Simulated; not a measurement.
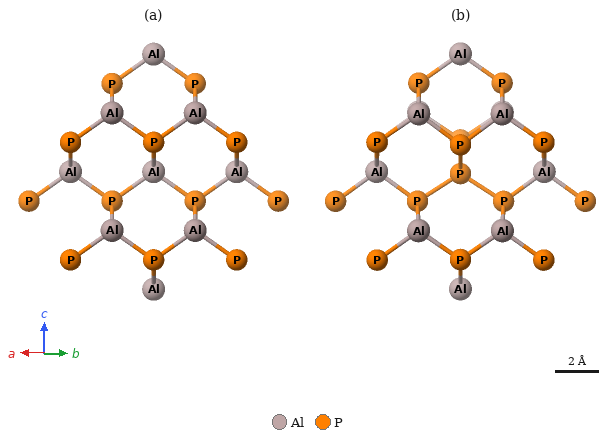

Left: perfect AlP. Right: the same region with one point defect, after relaxing the atoms in a supercell of 64 sites. Style: ball-and-stick. Shown: the atoms within 6.0 Å of one point, in a slice 5.0 Å thick across the line of sight, along [110].

Method: DFT, PBEsol, PAW, plane waves. Settings: plane-wave cutoff 420 eV; k-point mesh 1 × 1 × 1; mesh shifted by (0.25, 0.25, 0.25); no spin polarisation. Fermi-Dirac smearing of 0.01 eV. The axes drawn are those of the host's conventional cell.

Which defect is it?

Answer. An aluminium atom is replaced by phosphorus.

The charge state of the cell is 0.

What does the relaxation do around it?

Answer. In the host the Al atom has 4 P at 2.37 Å; the P atom ends with 4 P at 2.32 to 2.41 Å. Of the host's atoms, a phosphorus atom moves furthest from its site, by 0.20 Å. The P atom itself moves 0.15 Å from where it was put.

Run time: the PBEsol relaxation behind this (64 atoms in its input) needed 40 s of wall time on 7 threads of Arm Neoverse V2. The machine was shared, so the time is rough. The program was a development build.
